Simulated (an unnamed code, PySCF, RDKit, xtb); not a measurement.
# C4H6F3NSi: ranking a sample of isomers, part 2 of 3

Which of a sample of isomers of C4H6F3NSi is the most stable in the gas at 298.15 K, and what are its properties? The sample is small against all isomers, and the most stable one of this formula need not be in it.

xtb, the unnamed code and PySCF; isolated molecules. Earlier steps stand in the parts before.

### 5 Relaxing the best candidates

3 candidates are relaxed at PBE-D3(BJ)/def2-SVP (chosen among the lowest in one piece, one conformer a pattern). The first, c768a:

File input.yaml:

```yaml
basis:
  gaussian:
    orbitals: def2-SVP
crystal:
  periodic: [false, false, false]
  atoms:
    - {symbol: C, position_ang: [0.191249, -2.332061, 2.030100]}
    - {symbol: C, position_ang: [0.380726, -0.295315, 0.903066]}
    - {symbol: C, position_ang: [-0.649021, 0.184665, -0.078710]}
    - {symbol: C, position_ang: [-0.386956, 0.247230, -1.365420]}
    - {symbol: F, position_ang: [-2.035606, 1.505107, 1.931371]}
    - {symbol: F, position_ang: [0.777085, -0.053311, -1.948882]}
    - {symbol: F, position_ang: [-1.246310, 0.635820, -2.307763]}
    - {symbol: "N", position_ang: [-0.289593, -1.205842, 1.782744]}
    - {symbol: Si, position_ang: [-2.343859, 0.573039, 0.658122]}
    - {symbol: H, position_ang: [-0.349070, -2.988834, 2.695522]}
    - {symbol: H, position_ang: [1.137046, -2.702732, 1.620388]}
    - {symbol: H, position_ang: [0.693117, 0.559848, 1.513843]}
    - {symbol: H, position_ang: [1.267037, -0.725891, 0.411617]}
    - {symbol: H, position_ang: [-3.109095, 1.412811, -0.249246]}
    - {symbol: H, position_ang: [-3.008679, -0.615165, 1.155092]}
total_charge: 0
magnetization:
  spin_polarized: false
hamiltonian:
  xc: {name: PBE}
  dispersion: d3bj
scf:
  lower_state_search: "off"
relax:
  f_tol: 0.006
```

On the command line:

```
$ dft run input.yaml --threads 4 --pin off --max-ram 7830MiB --events-out events.jsonl --progress --plain --runs-dir runs
```

The program printed:

```text
Warning: RAYON_NUM_THREADS=4 ignored (pool sized by the plan → 4); use --threads N
The last accepted step is kept in runs//last_step.txt (removed where the run ends without a failure and the disk answers)
Functional definition: PBE
  name "PBE"
  parameter kappa = 0.804
  parameter beta = 0.06672455060314922
  exchange = pbe_x(kappa = kappa, mu = beta*pi^2/3)
  correlation = pbe_c(beta = beta)
these checks for a lower state are left out or cut short: stability, starts, cluster_reference, orbital_swaps, neighbouring_geometries, increment
1792 factors; their error is unknown
mean field evaluation 1: about -21720.3660 eV, gradient 7.0e1 eV
mean field evaluation 2: about -21688.7222 eV, gradient 1.3e2 eV
mean field evaluation 4: about -21731.7038 eV, gradient 1.2e1 eV
mean field evaluation 8: about -21732.0065 eV, gradient 1.1e-1 eV
mean field evaluation 16: about -21731.8790 eV, gradient 1.2e-3 eV
mean field -21731.87904298 eV, -798.6318244330 hartree, gradient 4.3e-6 eV, S^2 0.000000; 0 other end points of the search recorded, 0 dependent functions left out
the calculation of the forces begins
reference -21731.87907995 eV, -798.6318257916 hartree; 39, 39 occupied and 121, 121 virtual orbitals, 1792 factors
relax step   1: F+E_penalty+E_count = -21732.26220372 eV  Δ(F+E_penalty+E_count) = +0.000e0 eV  max|allowed force component| = 1.820e0 eV/Å  Δτ_max = 0.0000 Å  (22 SCF iters, accepted)
these checks for a lower state are left out or cut short: stability, starts, cluster_reference, orbital_swaps, neighbouring_geometries, increment
1792 factors; their error is unknown
mean field evaluation 32: about -21732.0575 eV, gradient 1.5e-6 eV
mean field -21732.05748364 eV, -798.6383820062 hartree, gradient 1.5e-6 eV, S^2 0.000000; 0 other end points of the search recorded, 0 dependent functions left out
the calculation of the forces begins
reference -21732.05752118 eV, -798.6383833859 hartree; 39, 39 occupied and 121, 121 virtual orbitals, 1792 factors
relax step   2: F+E_penalty+E_count = -21732.43532703 eV  Δ(F+E_penalty+E_count) = -1.731e-1 eV  max|allowed force component| = 6.649e-1 eV/Å  Δτ_max = 0.1000 Å  (22 SCF iters, accepted)
these checks for a lower state are left out or cut short: stability, starts, cluster_reference, orbital_swaps, neighbouring_geometries, increment
1792 factors; their error is unknown
mean field -21732.04721463 eV, -798.6380046270 hartree, gradient 1.6e-6 eV, S^2 0.000000; 0 other end points of the search recorded, 0 dependent functions left out
the calculation of the forces begins
reference -21732.04725250 eV, -798.6380060187 hartree; 39, 39 occupied and 121, 121 virtual orbitals, 1792 factors
relax step   3: F+E_penalty+E_count = -21732.42324906 eV  Δ(F+E_penalty+E_count) = +1.208e-2 eV  max|allowed force component| = 7.822e-1 eV/Å  Δτ_max = 0.1198 Å  (21 SCF iters, rejected (line search))
[... from here on, the SCF cycles and remarks between the steps are left out ...]
relax step   4: F+E_penalty+E_count = -21732.45727141 eV  Δ(F+E_penalty+E_count) = -2.194e-2 eV  max|allowed force component| = 1.369e-1 eV/Å  Δτ_max = 0.0599 Å  (22 SCF iters, accepted)
relax step   5: F+E_penalty+E_count = -21732.45795288 eV  Δ(F+E_penalty+E_count) = -6.815e-4 eV  max|allowed force component| = 1.132e-1 eV/Å  Δτ_max = 0.0578 Å  (22 SCF iters, accepted)
relax step   6: F+E_penalty+E_count = -21732.45972341 eV  Δ(F+E_penalty+E_count) = -1.771e-3 eV  max|allowed force component| = 3.226e-2 eV/Å  Δτ_max = 0.0399 Å  (22 SCF iters, accepted)
relax step   7: F+E_penalty+E_count = -21732.45997060 eV  Δ(F+E_penalty+E_count) = -2.472e-4 eV  max|allowed force component| = 1.510e-2 eV/Å  Δτ_max = 0.0052 Å  (24 SCF iters, accepted)
relax step   8: F+E_penalty+E_count = -21732.46010741 eV  Δ(F+E_penalty+E_count) = -1.368e-4 eV  max|allowed force component| = 8.342e-3 eV/Å  Δτ_max = 0.0085 Å  (23 SCF iters, accepted)
relax step   9: F+E_penalty+E_count = -21732.46022775 eV  Δ(F+E_penalty+E_count) = -1.203e-4 eV  max|allowed force component| = 1.118e-2 eV/Å  Δτ_max = 0.0118 Å  (23 SCF iters, accepted)
relax step  10: F+E_penalty+E_count = -21732.46033602 eV  Δ(F+E_penalty+E_count) = -1.083e-4 eV  max|allowed force component| = 1.366e-2 eV/Å  Δτ_max = 0.0161 Å  (22 SCF iters, accepted)
relax step  11: F+E_penalty+E_count = -21732.46048616 eV  Δ(F+E_penalty+E_count) = -1.501e-4 eV  max|allowed force component| = 2.515e-2 eV/Å  Δτ_max = 0.0257 Å  (22 SCF iters, accepted)
relax step  12: F+E_penalty+E_count = -21732.46064467 eV  Δ(F+E_penalty+E_count) = -1.585e-4 eV  max|allowed force component| = 3.121e-2 eV/Å  Δτ_max = 0.0179 Å  (22 SCF iters, accepted)
relax step  13: F+E_penalty+E_count = -21732.46082522 eV  Δ(F+E_penalty+E_count) = -1.806e-4 eV  max|allowed force component| = 3.114e-2 eV/Å  Δτ_max = 0.0294 Å  (22 SCF iters, accepted)
relax step  14: F+E_penalty+E_count = -21732.46087212 eV  Δ(F+E_penalty+E_count) = -4.689e-5 eV  max|allowed force component| = 2.674e-2 eV/Å  Δτ_max = 0.0195 Å  (22 SCF iters, accepted)
relax step  15: F+E_penalty+E_count = -21732.46097998 eV  Δ(F+E_penalty+E_count) = -1.079e-4 eV  max|allowed force component| = 2.205e-2 eV/Å  Δτ_max = 0.0090 Å  (23 SCF iters, accepted)
relax step  16: F+E_penalty+E_count = -21732.46102680 eV  Δ(F+E_penalty+E_count) = -4.682e-5 eV  max|allowed force component| = 1.409e-2 eV/Å  Δτ_max = 0.0065 Å  (23 SCF iters, accepted)
relax step  17: F+E_penalty+E_count = -21732.46105345 eV  Δ(F+E_penalty+E_count) = -2.665e-5 eV  max|allowed force component| = 8.107e-3 eV/Å  Δτ_max = 0.0069 Å  (23 SCF iters, accepted)
relax step  18: F+E_penalty+E_count = -21732.46106587 eV  Δ(F+E_penalty+E_count) = -1.242e-5 eV  max|allowed force component| = 5.532e-3 eV/Å  Δτ_max = 0.0054 Å  (23 SCF iters, accepted)
these checks for a lower state are left out or cut short: stability, starts, cluster_reference, orbital_swaps, neighbouring_geometries, increment
1792 factors; their error is unknown
mean field -21732.08477240 eV, -798.6393848497 hartree, gradient 1.2e-6 eV, S^2 0.000000; 0 other end points of the search recorded, 0 dependent functions left out
the calculation of the forces begins
reference -21732.08481003 eV, -798.6393862324 hartree; 39, 39 occupied and 121, 121 virtual orbitals, 1792 factors
relax step  19: F+E_penalty+E_count = -21732.46107247 eV  Δ(F+E_penalty+E_count) = -6.599e-6 eV  max|allowed force component| = 3.502e-3 eV/Å  Δτ_max = 0.0065 Å  (23 SCF iters, accepted)
Total energy: -21732.46111009 eV, -798.6532150047 hartree
Atom 0 at     0.213527    -2.337257     2.134179 Å, force    -0.001759    -0.000076    -0.003008 eV/Å
Atom 1 at     0.389591    -0.366854     0.864389 Å, force    -0.000554    -0.001497    -0.000836 eV/Å
Atom 2 at    -0.665276     0.174881    -0.080114 Å, force    -0.001453    -0.000135     0.000854 eV/Å
Atom 3 at    -0.389990     0.353338    -1.383007 Å, force     0.000683     0.003502     0.001724 eV/Å
Atom 4 at    -2.116103     1.533575     1.960560 Å, force     0.000910     0.001525     0.002248 eV/Å
Atom 5 at     0.779799     0.083741    -1.957262 Å, force    -0.000220    -0.000960    -0.000343 eV/Å
Atom 6 at    -1.233326     0.819251    -2.294330 Å, force     0.000135    -0.001124    -0.000758 eV/Å
Atom 7 at    -0.261655    -1.186206     1.872224 Å, force     0.000169    -0.000883     0.001126 eV/Å
Atom 8 at    -2.346466     0.569003     0.651424 Å, force    -0.000734    -0.001400    -0.002740 eV/Å
Atom 9 at    -0.276058    -2.964241     2.905155 Å, force     0.001053     0.000360     0.001329 eV/Å
Atom 10 at     1.112635    -2.764581     1.624042 Å, force     0.000684     0.000502     0.000990 eV/Å
Atom 11 at     0.853408     0.491274     1.404587 Å, force     0.000746     0.000432     0.000626 eV/Å
Atom 12 at     1.209047    -0.895419     0.318006 Å, force     0.000383    -0.000143    -0.000650 eV/Å
Atom 13 at    -3.149867     1.343775    -0.350450 Å, force    -0.000082    -0.000279    -0.000637 eV/Å
Atom 14 at    -3.091194    -0.654910     1.082442 Å, force     0.000040     0.000175     0.000077 eV/Å
Dipole moment:     0.338176    -0.398435    -0.102472 e Å
Checks for a lower state left out: stability, starts, cluster_reference, orbital_swaps, neighbouring_geometries, increment
```

Wall time 32 s (4 threads of Arm Neoverse V1, shared host); peak memory 0.22 GiB.

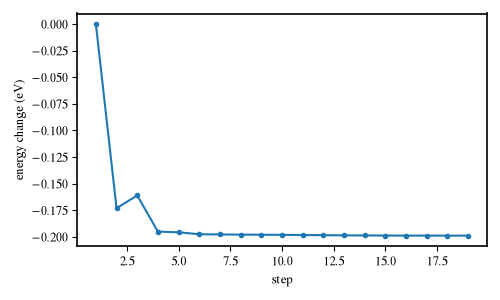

Energy along the run, all evaluated steps.

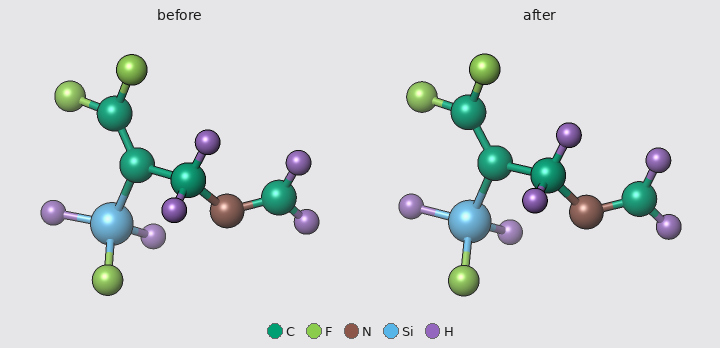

Before and after, at one scale.

After the run. Bond lengths: C2–C3 1.516 Å, C3–C4 1.344 Å, C4–F6 1.331 Å, C4–F7 1.326 Å, C1–N8 1.273 Å, C2–N8 1.453 Å, C3–Si9 1.875 Å, F5–Si9 1.642 Å, C1–H10 1.108 Å, C1–H11 1.119 Å, C2–H12 1.115 Å, C2–H13 1.118 Å, Si9–H14 1.500 Å, Si9–H15 1.496 Å. Some angles: C2–C3–C4 120.6°, C2–C3–Si9 117.1°, C4–C3–Si9 122.3°, C3–C2–N8 108.8°, C3–C4–F6 124.9°, C3–C4–F7 125.6°, F6–C4–F7 109.5°, C1–N8–C2 119.0°, C3–Si9–F5 108.0°, C3–C2–H12 108.4°.

### 6 Ranking at PBE-D3(BJ)/def2-SVP

| label | spin | r2SCAN-D4/def2-SVP (kcal/mol) | PBE-D3(BJ)/def2-SVP, relaxed (kcal/mol) | time |
| --- | --- | --- | --- | --- |
| c768a | singlet | 0.0 | 0.0 | 32 s |
| c916a | singlet | 14.0 | 14.4 | 17 s |
| c453a | singlet | 16.2 | 17.1 | 22 s |

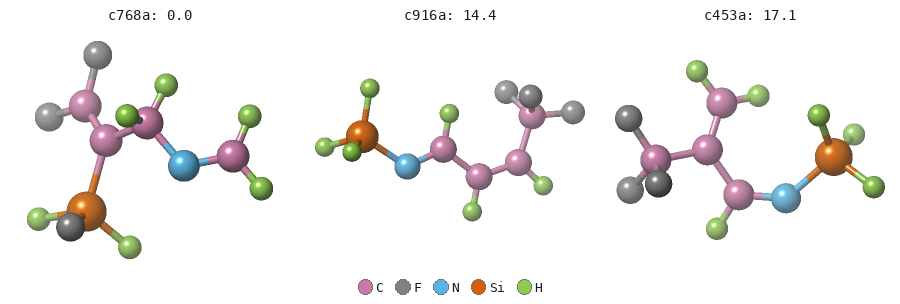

The relaxed structures, with energies at PBE-D3(BJ)/def2-SVP in kcal/mol.

### 7 Vibrations and thermal terms

The lowest few in one piece go on as finalists. In this search the thermal terms come from GFN2-xTB at its own nearest minimum. The first, c768a:

File start.xyz:

```xyz
15
c768a
C      0.213527    -2.337257     2.134179
C      0.389591    -0.366854     0.864389
C     -0.665276     0.174881    -0.080114
C     -0.389990     0.353338    -1.383007
F     -2.116103     1.533575     1.960560
F      0.779799     0.083741    -1.957262
F     -1.233326     0.819251    -2.294330
N     -0.261655    -1.186206     1.872224
Si    -2.346466     0.569003     0.651424
H     -0.276058    -2.964241     2.905155
H      1.112635    -2.764581     1.624042
H      0.853408     0.491274     1.404587
H      1.209047    -0.895419     0.318006
H     -3.149867     1.343775    -0.350450
H     -3.091194    -0.654910     1.082442
```

On the command line:

```
$ xtb start.xyz --gfn 2 --ohess tight
```

The program printed, cut to the lines that bear on the results:

```text
[...]
         ::                     SUMMARY                     ::
         :::::::::::::::::::::::::::::::::::::::::::::::::::::
         :: total energy             -30.486729124287 Eh    ::
         :: gradient norm              0.000119411876 Eh/a0 ::
         :: HOMO-LUMO gap              3.637222339659 eV    ::
         ::.................................................::
         :: SCC energy               -30.752545876370 Eh    ::
         :: -> isotropic ES            0.050416387222 Eh    ::
         :: -> anisotropic ES          0.003211285406 Eh    ::
         :: -> anisotropic XC          0.003251568074 Eh    ::
         :: -> dispersion             -0.011063551874 Eh    ::
         :: repulsion energy           0.265816752083 Eh    ::
         :: add. restraining           0.000000000000 Eh    ::
         :: total charge               0.000000000000 e     ::
         :::::::::::::::::::::::::::::::::::::::::::::::::::::
[...]
          | TOTAL ENERGY              -30.486729124286 Eh   |
          | TOTAL ENTHALPY            -30.382095825505 Eh   |
          | TOTAL FREE ENERGY         -30.430956421707 Eh   |
          | GRADIENT NORM               0.000119510270 Eh/α |
[...]
```

### 8 Zero-point energy and free-energy terms

As xtb prints them, at 298.15 K, with its own treatment of low modes:

| label | SMILES | spin | lowest mode (cm⁻¹) | zero-point (kcal/mol) | G − E (kcal/mol) |
| --- | --- | --- | --- | --- | --- |
| c768a | C=NCC([SiH2]F)=C(F)F | singlet | 34 | 58.3 | 35.0 |
| c916a | FC(F)(F)/C=C\C=N\[SiH3] | singlet | 35 | 56.2 | 33.2 |
| c453a | C=C(/C=N\[SiH3])C(F)(F)F | singlet | 33 | 56.1 | 33.4 |

### 9 Last filter: a higher level

Single points at CCSD(T)/def2-SVP + MP2/def2-TZVPP - MP2/def2-SVP on the refined geometries decide the order.

c768a, CCSD(T)/def2-SVP:

File input.yaml:

```yaml
crystal:
  periodic: [false, false, false]
  atoms:
    - {symbol: C, position_ang: [0.213527, -2.337257, 2.134179]}
    - {symbol: C, position_ang: [0.389591, -0.366854, 0.864389]}
    - {symbol: C, position_ang: [-0.665276, 0.174881, -0.080114]}
    - {symbol: C, position_ang: [-0.389990, 0.353338, -1.383007]}
    - {symbol: F, position_ang: [-2.116103, 1.533575, 1.960560]}
    - {symbol: F, position_ang: [0.779799, 0.083741, -1.957262]}
    - {symbol: F, position_ang: [-1.233326, 0.819251, -2.294330]}
    - {symbol: "N", position_ang: [-0.261655, -1.186206, 1.872224]}
    - {symbol: Si, position_ang: [-2.346466, 0.569003, 0.651424]}
    - {symbol: H, position_ang: [-0.276058, -2.964241, 2.905155]}
    - {symbol: H, position_ang: [1.112635, -2.764581, 1.624042]}
    - {symbol: H, position_ang: [0.853408, 0.491274, 1.404587]}
    - {symbol: H, position_ang: [1.209047, -0.895419, 0.318006]}
    - {symbol: H, position_ang: [-3.149867, 1.343775, -0.350450]}
    - {symbol: H, position_ang: [-3.091194, -0.654910, 1.082442]}
basis:
  gaussian:
    orbitals: def2-SVP
correlation:
  method: ccsd_t
  frozen_orbitals: {Si: 5, H: 0, C: 1, F: 1, "N": 1}
```

On the command line:

```
$ dft run input.yaml --threads 4 --pin off --max-ram 7830MiB --events-out events.jsonl --progress --plain --runs-dir runs
```

The program printed, cut to the lines that bear on the results:

```text
Warning: RAYON_NUM_THREADS=4 ignored (pool sized by the plan → 4); use --threads N
Functional definition: HF
  name "HF"
[...]
1594 factors; integrals over basis functions are off by at most 1.2e-3 eV
[...]
mean field -21664.99768906 eV, -796.1739800100 hartree, gradient 9.3e-6 eV, S^2 0.000000; 0 other end points of the search recorded, 0 dependent functions left out; unrestricted orbitals would lower it
13 core orbitals not correlated: weight in the atoms' cores, before any rotation towards them, 1.000 or more for the frozen orbitals, at most 0.000 for the correlated occupied ones
reference -21664.99768906 eV, -796.1739800100 hartree; 26, 26 occupied and 121, 121 virtual orbitals, 1594 factors
second order -36.38621555 eV of doubles, -0.00000000 eV of singles
cycle   1  -36.75700706 eV  change   -3.7e-1 eV  update   1.4e-1
[...]
cycle   9  -37.93641378 eV  change   -5.7e-6 eV  update   3.9e-5
perturbative correction -1.11349184 eV, -0.0409200705 hartree
Total energy: -21704.04759468 eV, -797.6090375728 hartree
```

Wall time 71 s (4 threads of Arm Neoverse V1, shared host); peak memory 1.8 GiB.

### 10 c768a at MP2/def2-TZVPP

Changes to input.yaml since step 9:

```diff
@@ -19,6 +19,3 @@
 basis:
-  gaussian:
-    orbitals: def2-SVP
-correlation:
-  method: ccsd_t
-  frozen_orbitals: {Si: 5, H: 0, C: 1, F: 1, "N": 1}
+  gaussian: {orbitals: def2-TZVPP}
+correlation: {method: mp2, frozen_orbitals: {Si: 5, H: 0, C: 1, F: 1, "N": 1}}
```

On the command line:

```
$ dft run input.yaml --threads 4 --pin off --max-ram 7830MiB --events-out events.jsonl --progress --plain --runs-dir runs
```

The program printed, cut to the lines that bear on the results:

```text
Warning: RAYON_NUM_THREADS=4 ignored (pool sized by the plan → 4); use --threads N
[... 2 set-up lines as earlier in the session ...]
[...]
2319 factors; integrals over basis functions are off by at most 1.0e-3 eV
[...]
mean field -21684.59883460 eV, -796.8943088227 hartree, gradient 4.8e-6 eV, S^2 0.000000; 0 other end points of the search recorded, 0 dependent functions left out; unrestricted orbitals would lower it
13 core orbitals not correlated: weight in the atoms' cores, before any rotation towards them, 1.000 or more for the frozen orbitals, at most 0.000 for the correlated occupied ones
reference -21684.59883460 eV, -796.8943088227 hartree; 26, 26 occupied and 335, 335 virtual orbitals, 2319 factors
second order -46.35338347 eV of doubles, -0.00000000 eV of singles
Total energy: -21730.95221808 eV, -798.5977642458 hartree
```

Wall time 15 s (4 threads of Arm Neoverse V1, shared host); peak memory 1.5 GiB.

### 11 c916a at CCSD(T)/def2-SVP

File input.yaml:

```yaml
crystal:
  periodic: [false, false, false]
  atoms:
    - {symbol: C, position_ang: [-2.009901, 0.360953, 0.502930]}
    - {symbol: C, position_ang: [-1.437220, 0.858997, -0.800857]}
    - {symbol: C, position_ang: [-0.133036, 1.150532, -1.012906]}
    - {symbol: C, position_ang: [0.947311, 1.036511, -0.024137]}
    - {symbol: F, position_ang: [-1.809100, 1.240406, 1.517872]}
    - {symbol: F, position_ang: [-1.453213, -0.816076, 0.888313]}
    - {symbol: F, position_ang: [-3.341329, 0.164658, 0.391580]}
    - {symbol: "N", position_ang: [2.153967, 1.343789, -0.345002]}
    - {symbol: Si, position_ang: [3.528660, 1.244988, 0.761632]}
    - {symbol: H, position_ang: [-2.177029, 0.976528, -1.607004]}
    - {symbol: H, position_ang: [0.188168, 1.509108, -2.004501]}
    - {symbol: H, position_ang: [0.653222, 0.675520, 0.992369]}
    - {symbol: H, position_ang: [4.134082, 2.616075, 0.858751]}
    - {symbol: H, position_ang: [4.535091, 0.309671, 0.154901]}
    - {symbol: H, position_ang: [3.148275, 0.757474, 2.142589]}
basis:
  gaussian:
    orbitals: def2-SVP
correlation:
  method: ccsd_t
  frozen_orbitals: {Si: 5, H: 0, C: 1, F: 1, "N": 1}
```

On the command line:

```
$ dft run input.yaml --threads 4 --pin off --max-ram 7830MiB --events-out events.jsonl --progress --plain --runs-dir runs
```

The program printed, cut to the lines that bear on the results:

```text
Warning: RAYON_NUM_THREADS=4 ignored (pool sized by the plan → 4); use --threads N
[... 2 set-up lines as earlier in the session ...]
[...]
1589 factors; integrals over basis functions are off by at most 1.3e-3 eV
[...]
mean field -21664.47813900 eV, -796.1548868975 hartree, gradient 1.2e-6 eV, S^2 0.000000; 0 other end points of the search recorded, 0 dependent functions left out; unrestricted orbitals would lower it
13 core orbitals not correlated: weight in the atoms' cores, before any rotation towards them, 1.000 or more for the frozen orbitals, at most 0.000 for the correlated occupied ones
reference -21664.47813900 eV, -796.1548868975 hartree; 26, 26 occupied and 121, 121 virtual orbitals, 1589 factors
second order -36.18529236 eV of doubles, -0.00000000 eV of singles
cycle   1  -36.59280859 eV  change   -4.1e-1 eV  update   1.4e-1
[...]
cycle   9  -37.79147798 eV  change   -4.0e-5 eV  update   5.9e-5
perturbative correction -1.13414045 eV, -0.0416788927 hartree
Total energy: -21703.40375743 eV, -797.5853769901 hartree
```

It took 72 s on 4 threads of Arm Neoverse V1, shared host; peak memory 1.8 GiB.

For c768a, c916a, c453a the log finds that unrestricted Hartree-Fock orbitals lie lower, a sign to watch the closed-shell reference there.

(Part 2 of 3 ends here.)
